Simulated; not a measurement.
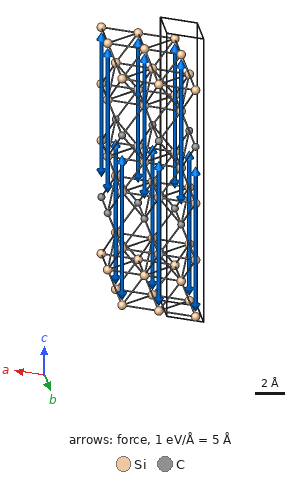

Starting geometry of solid Si₄C (a generated structure, set up in P-3m1) (coarse preliminary run) with the computed forces as blue arrows. Style: ball-and-stick. Shown: the cell of the calculation, repeated 3 × 2 × 1 with one cell outlined, from a free direction.

The calculation used DFT PBE, scalar-relativistic, plane waves, PAW.

Input
```yaml
crystal:
  lattice:
    - [2.78007737, 0.0, 0.0]
    - [-1.39003868, 2.40761762, 0.0]
    - [0.0, 0.0, 21.99140892]
  atoms:
    - { symbol: Si, position: [0.33333333, 0.66666667, 0.85] }
    - { symbol: Si, position: [0.33333333, 0.66666667, 0.05] }
    - { symbol: Si, position: [0.33333333, 0.66666667, 0.25] }
    - { symbol: Si, position: [0.33333333, 0.66666667, 0.45] }
    - { symbol: Si, position: [0.66666667, 0.33333333, 0.75] }
    - { symbol: Si, position: [0.66666667, 0.33333333, 0.95] }
    - { symbol: Si, position: [0.66666667, 0.33333333, 0.15] }
    - { symbol: Si, position: [0.66666667, 0.33333333, 0.55] }
    - { symbol: C, position: [0.33333333, 0.66666667, 0.65] }
    - { symbol: C, position: [0.66666667, 0.33333333, 0.35] }
basis:
  ecutwfc: 420
kpoints:
  mp_grid: { grid: [6, 6, 1] }
hamiltonian:
  xc: pbe
scf:
  occupations: { method: gaussian, width: 0.1 }
  lower_state_search: "off"
output:
  forces: true
  stress: true
  eigenvalues: true
relax:
  adjacent_minimum: "off"
  f_tol: 0.04
  max_steps: 70
  cell: { stress_tol: 0.4 }
```

Launched with:
```bash
dft run input.yaml --threads 1 --pin off --max-ram 2560MiB --backend cpu --events-out ev --progress --plain --runs-dir out
```

Question: What follows when this structure is relaxed?

Answer: It isn't relaxed: the largest force vector, on Si atoms, is 1.69 eV/Å. The final displacements follow the starting forces only in part (cosine between the two patterns 0.57). The energy falls by 751 meV per atom in 21 accepted moves (24 points after the start). The largest force component goes from 1.7 to 0.009 eV/Å. The pressure goes from −10.27 to 0.12 GPa. The line search rejected the trial steps at points 10, 13 of the run, counted from 0. The SCF was repeated once at an unchanged geometry on a basis and grid sized afresh for the cell, which shifted the energy by 1.0 meV per atom at most. The largest moves relative to the cell, 2.22 Å, are those of Si4 and Si8. Si4 goes along −c. Largest moves by element: Si 2.22 Å, C 1.33 Å. Cell: a = b 2.780 → 2.891 Å (+4.0 %), c 21.991 → 21.868 Å (−0.6 %). Volume +7.5 %. Some distances before and after: Si4–Si8 2.723 → 6.840 Å, Si3–Si4 4.398 → 2.426 Å, Si3–C10 2.723 → 2.017 Å, Si4–C10 2.723 → 2.111 Å. Bond angles that change, for instance: Si6–Si1–Si6 61.4° → 69.6°, Si5–Si1–Si6 107.8° → 101.3°, Si6–Si2–Si7 107.8° → 101.7°. The space group stays P-3m1 (No. 164).

Limits of the set-up: the k-point mesh may be coarse for a cell with partly filled bands.

The PBE cell relaxation behind this (10 atoms in its input) took 52 s of wall time on one thread of Intel Xeon Platinum 8488C (Sapphire Rapids), with a peak memory of 0.45 GiB. The host was shared with other jobs. The program was a development build.
